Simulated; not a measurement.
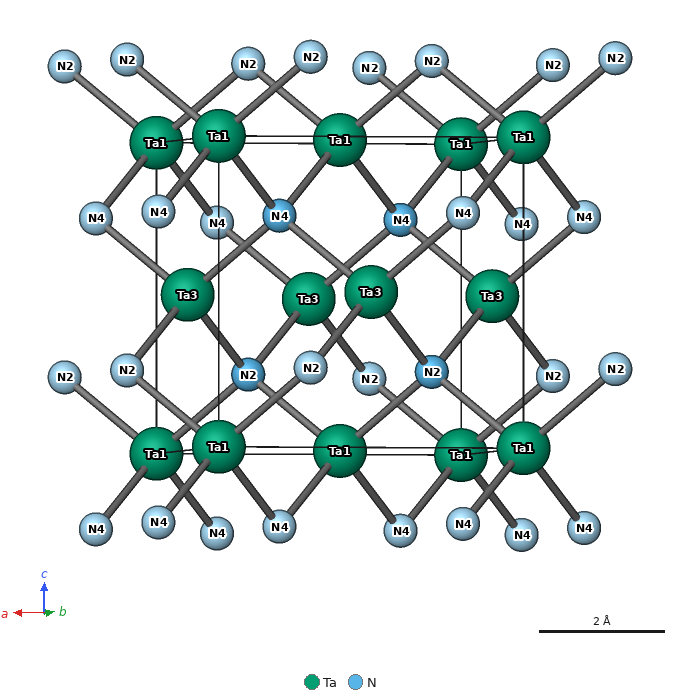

*The structure (ball-and-stick view of the cell 2 times as large as that of the calculation, set on its symmetry axes, seen at an oblique angle; neighbours outside the cell are drawn fainter; atoms are numbered from 1 in the order of the input). An atom can appear more than once, as a periodic image.*

Near neighbours in the periodic cell (some may lie outside the picture): Ta has 4 N at 2.16 Å; N has 4 Ta at 2.16 Å.

**Run report: TaN, single-point calculation**

TaN (F-43m, 4 atoms in the cell), computed with DFT LDA+U, non-collinear, scalar-relativistic, plane waves, PAW, Ueff = 8 eV on Ta atom 1 d; Ueff = 8 eV on Ta atom 3 d.

The structure was built on a prototype by a generator; it need not be a known phase. The run did not end well. It belongs to a series of runs on one base structure; here: canted directions held. Figures and captions count atoms from 1; the log counts them from 0 in places.

**Log**
```
Warning: output.stress: scf.convergence.dr2_threshold = 1e-7 eV (the SCF's general default) is looser than the 4e-10 eV advised for a printed stress (1e-10 eV for each atom of the cell: 4). What an SCF threshold leaves in a stress goes as its square root, and in the free energy as the threshold itself, and one threshold admits the most on a small cell: of the crystals measured, under no hybrid functional and no lock of the moments, on runs that ended without the residual-converged pass, on stresses that held no estimate of that error, the worst erred by over 100 MPa in a component at 1e-7 eV an atom and by under 5 at 1e-10. Set scf.convergence.dr2_threshold to 4e-10 eV or tighter. The threshold is an SCF's pass mark: one that does not reach it within its budget of iterations ends unconverged, or closes short of it on a stop that the run arms, and scf.convergence.dr2_threshold's page says what that costs each kind of run
Warning: output.stress: the lock of the moments that magnetization.spin_locking holds to the close lets an SCF meet its threshold on dr2 anywhere within the lock's freeze window, and the stress can move with the moments there: no threshold on dr2 bounds that. The window is the square root of the freeze energy over magnetization.spin_locking.lambda. Set magnetization.spin_locking.freeze_energy_tol to 1e-7 of magnetization.spin_locking.lambda or tighter (1e-7 eV at magnetization.spin_locking.lambda's default), and hold the SCF's own gates tight with it: the threshold on dr2 and, on a non-collinear run, whose gate on the magnetisation can be let go, scf.convergence.magnetization_residual_energy_tol, under 2e-7 eV over the cell's volume in cubic angstroms (a run under these bars is not thereby shown to hold its stress)
basis.fft_grid_basis auto: the FFT boxes are laid along the combinations [[1, 0, 0], [-1, 1, 0], [0, -1, 1]] of the cell's own vectors, 3.523, 4.982 and 3.523 Å long. The dense box has 24×36×24 points. Along the cell's own vectors, as sized, it would have 24×45×48, 2.50 times as many. basis.fft_grid_basis: typed keeps the cell's own vectors: state it where this run's energies or levels are differenced outside the engine with another run's, or held beside a run that keeps those vectors. Those combinations have planes normal to reciprocal vector 3, as the cell's own vectors have. Each planar average written beside output.write_density, output.write_potential has a row for each plane of the box: 24. The volumetric files lie along those combinations, not along the cell's own vectors: a cube or XSF file states them, and fields.json those of NumPy files.
Ta: projections on atomic orbitals take those of the free atom [Kr 4d10 4f14] 5s2 5p6 5d3 6s2, of charge +0.00 (hamiltonian.pseudopotentials.projection_atoms); the dataset's partial waves leave at most 6.0e-5 of an orbital's norm unspanned inside its sphere
N: projections on atomic orbitals take those of the free atom [He] 2s2 2p3, of charge +0.00 (hamiltonian.pseudopotentials.projection_atoms); the dataset's partial waves leave at most 9.3e-9 of an orbital's norm unspanned inside its sphere
Engine: dft, x86_64-unknown-linux-gnu
Pseudopotentials: kind: paw
Pseudopotential: Ta, paw, valence charge 13, recommended cutoff 420 eV (normal), Ta.paw
Pseudopotential: N, paw, valence charge 5, recommended cutoff 420 eV (normal), N.paw
Functional definition: SPW92
  exchange = slater_x
  correlation = pw_c
Crystal: 4 atoms, lattice volume = 61.838 Å³
Basis set: ecut = 420 eV, 1229 PW (Γ), FFT grids on a1, −a1+a2, −a2+a3
Bands: 44, of which v1, the nominal top of the filled ones, is band 36 counted from 1 (35 counted from 0)
Symmetry: 1 space group operations + 1 with time reversal
Magnetic group: BNS 5.15 (UNI 22), of the structure as read, at distance tolerance 4.0e-5 Å
k-points: 196 of 343 (time reversal used)
Non-local potential: Ta, projectors of the file, l = 0: 3, l = 1: 2, l = 2: 2, l = 3: 1
Non-local potential: N, projectors of the file, l = 0: 2, l = 1: 2, l = 2: 1
PAW form: soft (Blöchl's): semilocal exchange-correlation on the pseudo side does not see the compensation charge
PAW frozen core: Ta, regenerated for the run's functional, and the local potential with it (the file was generated under x = pbe(κ = 0.804, μ = 0.2195149727645171), c = pbe(β = 0.06672455060314922))
PAW frozen core: N, regenerated for the run's functional, and the local potential with it (the file was generated under x = pbe(κ = 0.804, μ = 0.2195149727645171), c = pbe(β = 0.06672455060314922))
PAW one-centre angular grid: Ta, 590 points (default); XC on 64 Gauss nodes
PAW one-centre angular grid: N, 110 points (default); XC on 64 Gauss nodes
Initial density: superposition of atomic densities (chi_scale 0.1, normalization cell, long waves kept (reshape's long-wave potential 0.00 eV rms))
Starting moments: Σ|m| = 4 μB on 2 of 4 sites
Initial wavefunctions: pseudopotential atomic-orbital guess
Functional: x = slater, c = lda
SCF iter   1: F=-20092.376392 eV  HF=-20099.067276 eV  |F-HF|=6.69e0  |Δ(HF+E_count)|=         —  Δρ=1.09e-1  dr2=9.11e0  dr2_m=1.26e0  ethr=3.10e-3  |M|=2.83e0 ∫|m|=3.83e0 μB  |m|>n=0.0e0 m-floor=0.0e0 τ_xc=4.5e-18  β_m=0.30  ⟨swp⟩=7.0  Hψ=36851  notcnv=0
preconditioner: auto → none  [insulator: Δε(μ)=0.159 eV  Ē_g=10.094 eV  σ=0.050 eV  W_gap=0.90  n_scr=14 (ndim 8)  ℏωp=21.1 eV  f_vac=0.000  D(μ)=0.16/eV (n_scr^D=0)  ε∞_Penn≈5.4]
SCF iter   2: F=-20097.109261 eV  HF=-20097.090200 eV  |F-HF|=1.91e-2  |Δ(HF+E_count)|=    1.98e0  Δρ=4.85e-2  dr2=7.41e-1  dr2_m=6.21e-1  ethr=3.10e-3  |M|=2.83e0 ∫|m|=3.83e0 μB  |m|>n=0.0e0 m-floor=0.0e0 τ_xc=5.1e-18  β_m=0.33  ⟨swp⟩=3.2  Hψ=17655  notcnv=0  defer=771
preconditioner: auto → Kerker (q_TF=auto, 2.493 Å⁻¹)  [metal: Δε(μ)=0.044 eV  Ē_g=9.093 eV  σ=0.050 eV  W_gap=0.45  n_scr=14 (ndim 8)  ℏωp=21.1 eV  f_vac=0.000  D(μ)=0.47/eV (n_scr^D=0)]
spin=Noncollinear: Kerker preconditioning applied to the charge; magnetization (m_x, m_y, m_z) channels mix plain (no charge-response kernel on spin).
SCF iter   3: F=-20097.141679 eV  HF=-20097.152156 eV  |F-HF|=1.05e-2  |Δ(HF+E_count)|=   6.20e-2  Δρ=3.33e-2  dr2=3.85e-1  dr2_m=2.72e-1  ethr=2.06e-3  |M|=2.83e0 ∫|m|=3.85e0 μB  |m|>n=0.0e0 m-floor=0.0e0 τ_xc=5.0e-18  β_m=0.67  ⟨swp⟩=1.4  Hψ=10284  notcnv=0  defer=765
SCF iter   4: F=-20097.185680 eV  HF=-20097.185798 eV  |F-HF|=1.18e-4  |Δ(HF+E_count)|=   3.36e-2  Δρ=3.34e-3  dr2=7.39e-3  dr2_m=4.59e-4  ethr=1.07e-3  |M|=2.83e0 ∫|m|=3.89e0 μB  |m|>n=0.0e0 m-floor=0.0e0 τ_xc=4.9e-18  β_m=0.83  ⟨swp⟩=3.0  Hψ=12518  notcnv=0  defer=767
SCF iter   5: F=-20097.186781 eV  HF=-20097.187086 eV  |F-HF|=3.05e-4  |Δ(HF+E_count)|=   1.29e-3  Δρ=1.25e-3  dr2=1.32e-3  dr2_m=1.39e-5  ethr=2.05e-5  |M|=2.83e0 ∫|m|=3.90e0 μB  |m|>n=0.0e0 m-floor=0.0e0 τ_xc=5.1e-18  β_m=0.92  ⟨swp⟩=2.9  Hψ=14989  notcnv=0  defer=767
SCF iter   6: F=-20097.187106 eV  HF=-20097.187095 eV  |F-HF|=1.15e-5  |Δ(HF+E_count)|=   8.30e-6  Δρ=2.13e-4  dr2=3.08e-5  dr2_m=9.14e-7  ethr=3.67e-6  |M|=2.83e0 ∫|m|=3.90e0 μB  |m|>n=0.0e0 m-floor=0.0e0 τ_xc=5.1e-18  β_m=0.96  ⟨swp⟩=2.0  Hψ=10463  notcnv=0  defer=767
SCF iter   7: F=-20097.187092 eV  HF=-20097.187091 eV  |F-HF|=4.93e-7  |Δ(HF+E_count)|=   3.30e-6  Δρ=5.50e-5  dr2=2.19e-6  dr2_m=3.84e-8  ethr=8.56e-8  |M|=2.83e0 ∫|m|=3.90e0 μB  |m|>n=0.0e0 m-floor=0.0e0 τ_xc=5.1e-18  β_m=0.98  ⟨swp⟩=2.1  Hψ=11197  notcnv=0  defer=767
SCF iter   8: F=-20097.187099 eV  HF=-20097.187099 eV  |F-HF|=2.49e-8  |Δ(HF+E_count)|=   8.14e-6  Δρ=1.37e-5  dr2=1.65e-7  dr2_m=4.54e-9  ethr=6.09e-9  |M|=2.83e0 ∫|m|=3.90e0 μB  |m|>n=0.0e0 m-floor=0.0e0 τ_xc=5.1e-18  β_m=0.99  ⟨swp⟩=2.0  Hψ=10534  notcnv=0  defer=767
SCF iter   9: F=-20097.187095 eV  HF=-20097.187095 eV  |F-HF|=5.57e-10  |Δ(HF+E_count)|=   4.55e-6  Δρ=2.76e-6  dr2=4.68e-9  dr2_m=5.20e-10  ethr=2.78e-10  |M|=2.83e0 ∫|m|=3.90e0 μB  |m|>n=0.0e0 m-floor=0.0e0 τ_xc=5.1e-18  β_m=0.99  ⟨swp⟩=18.3  Hψ=64466  notcnv=0
Mixer restart at iter 9: flushing history
SCF iter  10: F=-20098.487388 eV  HF=-20097.187273 eV  |F-HF|=1.30e0  |Δ(HF+E_count)|=         —  Δρ=4.26e-5  dr2=1.15e-6  dr2_m=2.90e-9  ethr=1.30e-11  |M|=2.83e0 ∫|m|=3.90e0 μB  |m|>n=0.0e0 m-floor=0.0e0 τ_xc=5.1e-18  β_m=0.99  ⟨swp⟩=4.0  Hψ=20185  notcnv=0
SCF iter  11: F=-20098.601918 eV  HF=-20098.828561 eV  |F-HF|=2.27e-1  |Δ(HF+E_count)|=    1.64e0  Δρ=2.34e-2  dr2=4.22e-1  dr2_m=6.74e-3  ethr=1.30e-11  |M|=2.87e0 ∫|m|=4.03e0 μB  |m|>n=0.0e0 m-floor=0.0e0 τ_xc=8.2e-18  β_m=0.14  ⟨swp⟩=9.5  Hψ=52272  notcnv=0  defer=2
SCF iter  12: F=-20098.693798 eV  HF=-20098.819832 eV  |F-HF|=1.26e-1  |Δ(HF+E_count)|=   8.73e-3  Δρ=1.84e-2  dr2=2.68e-1  dr2_m=6.09e-3  ethr=1.30e-11  |M|=2.87e0 ∫|m|=4.04e0 μB  |m|>n=0.0e0 m-floor=0.0e0 τ_xc=8.5e-18  β_m=0.28  ⟨swp⟩=7.3  Hψ=42592  notcnv=0  defer=728
SCF iter  13: F=-20098.820755 eV  HF=-20098.786765 eV  |F-HF|=3.40e-2  |Δ(HF+E_count)|=   3.31e-2  Δρ=6.91e-3  dr2=4.10e-2  dr2_m=2.79e-3  ethr=1.30e-11  |M|=2.88e0 ∫|m|=4.08e0 μB  |m|>n=0.0e0 m-floor=0.0e0 τ_xc=9.1e-18  β_m=0.46  ⟨swp⟩=8.1  Hψ=47269  notcnv=0  defer=729
SCF iter  14: F=-20098.856048 eV  HF=-20098.835234 eV  |F-HF|=2.08e-2  |Δ(HF+E_count)|=   4.85e-2  Δρ=2.56e-3  dr2=4.66e-3  dr2_m=1.44e-3  ethr=1.30e-11  |M|=2.89e0 ∫|m|=4.18e0 μB  |m|>n=0.0e0 m-floor=0.0e0 τ_xc=1.1e-17  β_m=0.85  ⟨swp⟩=8.0  Hψ=45944  notcnv=0  defer=729
SCF iter  15: F=-20098.881309 eV  HF=-20098.880819 eV  |F-HF|=4.90e-4  |Δ(HF+E_count)|=   4.56e-2  Δρ=8.24e-4  dr2=4.33e-4  dr2_m=1.92e-4  ethr=1.30e-11  |M|=2.94e0 ∫|m|=4.37e0 μB  |m|>n=0.0e0 m-floor=0.0e0 τ_xc=1.6e-17  β_m=0.98  ⟨swp⟩=8.2  Hψ=47790  notcnv=0  defer=732
SCF iter  16: F=-20098.885102 eV  HF=-20098.885027 eV  |F-HF|=7.48e-5  |Δ(HF+E_count)|=   4.21e-3  Δρ=2.69e-4  dr2=4.18e-5  dr2_m=2.05e-5  ethr=1.30e-11  |M|=2.96e0 ∫|m|=4.42e0 μB  |m|>n=0.0e0 m-floor=0.0e0 τ_xc=1.8e-17  β_m=0.99  ⟨swp⟩=7.1  Hψ=38687  notcnv=0  defer=732
SCF iter  17: F=-20098.886725 eV  HF=-20098.886686 eV  |F-HF|=3.89e-5  |Δ(HF+E_count)|=   1.66e-3  Δρ=1.50e-4  dr2=1.24e-6  dr2_m=6.40e-6  ethr=1.30e-11  |M|=2.97e0 ∫|m|=4.44e0 μB  |m|>n=0.0e0 m-floor=0.0e0 τ_xc=1.9e-17  β_m=0.99  ⟨swp⟩=6.9  Hψ=36971  notcnv=0  defer=732
SCF iter  18: F=-20098.887771 eV  HF=-20098.887757 eV  |F-HF|=1.43e-5  |Δ(HF+E_count)|=   1.07e-3  Δρ=8.73e-5  dr2=3.89e-7  dr2_m=2.16e-6  ethr=1.30e-11  |M|=2.98e0 ∫|m|=4.44e0 μB  |m|>n=0.0e0 m-floor=0.0e0 τ_xc=1.9e-17  β_m=1.00  ⟨swp⟩=6.7  Hψ=33666  notcnv=0  defer=732
SCF iter  19: F=-20098.889245 eV  HF=-20098.889242 eV  |F-HF|=2.67e-6  |Δ(HF+E_count)|=   1.49e-3  Δρ=3.53e-5  dr2=4.16e-7  dr2_m=3.54e-7  ethr=1.30e-11  |M|=2.99e0 ∫|m|=4.44e0 μB  |m|>n=0.0e0 m-floor=0.0e0 τ_xc=2.0e-17  β_m=1.00  ⟨swp⟩=6.9  Hψ=35322  notcnv=0  defer=732
```

This output came from the following input.

**Input**
```yaml
crystal:
  lattice:
    - [0.0, 2.49114377, 2.49114377]
    - [4.98228754, 2.49114377, 2.49114377]
    - [4.98228754, 4.98228754, 0.0]
  atoms:
    - { symbol: Ta, position: [0.0, 0.0, 0.0], spin: 2.0, spin_axis: [0.0, 0.0, 1.0] }
    - { symbol: "N", position: [0.25, 0.25, 0.0] }
    - { symbol: Ta, position: [0.0, 0.0, 0.5], spin: 2.0, spin_axis: [1.0, 0.0, 0.0] }
    - { symbol: "N", position: [0.25, 0.25, 0.5] }
basis:
  ecutwfc: 420
  ecutrho_ratio: 4
kpoints:
  mp_grid: { grid: [7, 7, 7] }
hamiltonian:
  xc: lda
  hubbard:
    sites:
      - { site: 0, l: d, u_eff: 8.0, starting_ns: [{ occupation_matrix: s0 }] }
      - { site: 2, l: d, u_eff: 8.0, starting_ns: [{ occupation_matrix: s2 }] }
    occupation_matrices:
      s0:
        spinor_matrix:
          - [[0.97, 0.0], [0.0, 0.0], [0.0, 0.0], [0.0, 0.0], [0.0, 0.0], [0.0, 0.0], [0.0, 0.0], [0.0, 0.0], [0.0, 0.0], [0.0, 0.0]]
          - [[0.0, 0.0], [0.02, 0.0], [0.0, 0.0], [0.0, 0.0], [0.0, 0.0], [0.0, 0.0], [0.0, 0.0], [0.0, 0.0], [0.0, 0.0], [0.0, 0.0]]
          - [[0.0, 0.0], [0.0, 0.0], [0.02, 0.0], [0.0, 0.0], [0.0, 0.0], [0.0, 0.0], [0.0, 0.0], [0.0, 0.0], [0.0, 0.0], [0.0, 0.0]]
          - [[0.0, 0.0], [0.0, 0.0], [0.0, 0.0], [0.97, 0.0], [0.0, 0.0], [0.0, 0.0], [0.0, 0.0], [0.0, 0.0], [0.0, 0.0], [0.0, 0.0]]
          - [[0.0, 0.0], [0.0, 0.0], [0.0, 0.0], [0.0, 0.0], [0.02, 0.0], [0.0, 0.0], [0.0, 0.0], [0.0, 0.0], [0.0, 0.0], [0.0, 0.0]]
          - [[0.0, 0.0], [0.0, 0.0], [0.0, 0.0], [0.0, 0.0], [0.0, 0.0], [0.02, 0.0], [0.0, 0.0], [0.0, 0.0], [0.0, 0.0], [0.0, 0.0]]
          - [[0.0, 0.0], [0.0, 0.0], [0.0, 0.0], [0.0, 0.0], [0.0, 0.0], [0.0, 0.0], [0.02, 0.0], [0.0, 0.0], [0.0, 0.0], [0.0, 0.0]]
          - [[0.0, 0.0], [0.0, 0.0], [0.0, 0.0], [0.0, 0.0], [0.0, 0.0], [0.0, 0.0], [0.0, 0.0], [0.02, 0.0], [0.0, 0.0], [0.0, 0.0]]
          - [[0.0, 0.0], [0.0, 0.0], [0.0, 0.0], [0.0, 0.0], [0.0, 0.0], [0.0, 0.0], [0.0, 0.0], [0.0, 0.0], [0.02, 0.0], [0.0, 0.0]]
          - [[0.0, 0.0], [0.0, 0.0], [0.0, 0.0], [0.0, 0.0], [0.0, 0.0], [0.0, 0.0], [0.0, 0.0], [0.0, 0.0], [0.0, 0.0], [0.02, 0.0]]
      s2:
        spinor_matrix:
          - [[0.495, 0.0], [0.0, 0.0], [0.0, 0.0], [0.0, 0.0], [0.0, 0.0], [0.475, 0.0], [0.0, 0.0], [0.0, 0.0], [0.0, 0.0], [0.0, 0.0]]
          - [[0.0, 0.0], [0.02, 0.0], [0.0, 0.0], [0.0, 0.0], [0.0, 0.0], [0.0, 0.0], [0.0, 0.0], [0.0, 0.0], [0.0, 0.0], [0.0, 0.0]]
          - [[0.0, 0.0], [0.0, 0.0], [0.02, 0.0], [0.0, 0.0], [0.0, 0.0], [0.0, 0.0], [0.0, 0.0], [0.0, 0.0], [0.0, 0.0], [0.0, 0.0]]
          - [[0.0, 0.0], [0.0, 0.0], [0.0, 0.0], [0.495, 0.0], [0.0, 0.0], [0.0, 0.0], [0.0, 0.0], [0.0, 0.0], [0.475, 0.0], [0.0, 0.0]]
          - [[0.0, 0.0], [0.0, 0.0], [0.0, 0.0], [0.0, 0.0], [0.02, 0.0], [0.0, 0.0], [0.0, 0.0], [0.0, 0.0], [0.0, 0.0], [0.0, 0.0]]
          - [[0.475, 0.0], [0.0, 0.0], [0.0, 0.0], [0.0, 0.0], [0.0, 0.0], [0.495, 0.0], [0.0, 0.0], [0.0, 0.0], [0.0, 0.0], [0.0, 0.0]]
          - [[0.0, 0.0], [0.0, 0.0], [0.0, 0.0], [0.0, 0.0], [0.0, 0.0], [0.0, 0.0], [0.02, 0.0], [0.0, 0.0], [0.0, 0.0], [0.0, 0.0]]
          - [[0.0, 0.0], [0.0, 0.0], [0.0, 0.0], [0.0, 0.0], [0.0, 0.0], [0.0, 0.0], [0.0, 0.0], [0.02, 0.0], [0.0, 0.0], [0.0, 0.0]]
          - [[0.0, 0.0], [0.0, 0.0], [0.0, 0.0], [0.475, 0.0], [0.0, 0.0], [0.0, 0.0], [0.0, 0.0], [0.0, 0.0], [0.495, 0.0], [0.0, 0.0]]
          - [[0.0, 0.0], [0.0, 0.0], [0.0, 0.0], [0.0, 0.0], [0.0, 0.0], [0.0, 0.0], [0.0, 0.0], [0.0, 0.0], [0.0, 0.0], [0.02, 0.0]]
    ns_hold: { iters: 8 }
scf:
  occupations: { method: gaussian, width: 0.05 }
  lower_state_search: "off"
  max_iter: 150
output:
  forces: true
  stress: true
  eigenvalues: true
  populations: true
  hubbard: { sites: [{ site: 0, l: d }, { site: 2, l: d }] }
  write_density: true
  write_potential: true
  elf: true
  volumetric_format: npy
magnetization:
  noncollinear: true
  spin_orbit: false
  spin_locking: { lock_directions: true }
```

Launched with:
```bash
dft run input.yaml --threads 2 --pin off --max-ram 3072MiB --backend cpu --events-out ev --progress --plain --runs-dir out
```

**What the run reported**

| quantity | value |
| --- | --- |
| outcome | stopped at the time limit |
| space group (tolerance 0.01 Å) | F-43m (216) |
| hardware | 2 threads of Intel Xeon @ 2.50GHz (Skylake/Cascade Lake), 16 GiB of memory available, shared host |
| wall time | 2.8 min (CPU time 5.6 min) |
| peak memory | 1.1 GiB |

The run was cut off by its time limit, so the output is incomplete. Notes on the run: the SCF threshold is looser than advised for the printed stress.
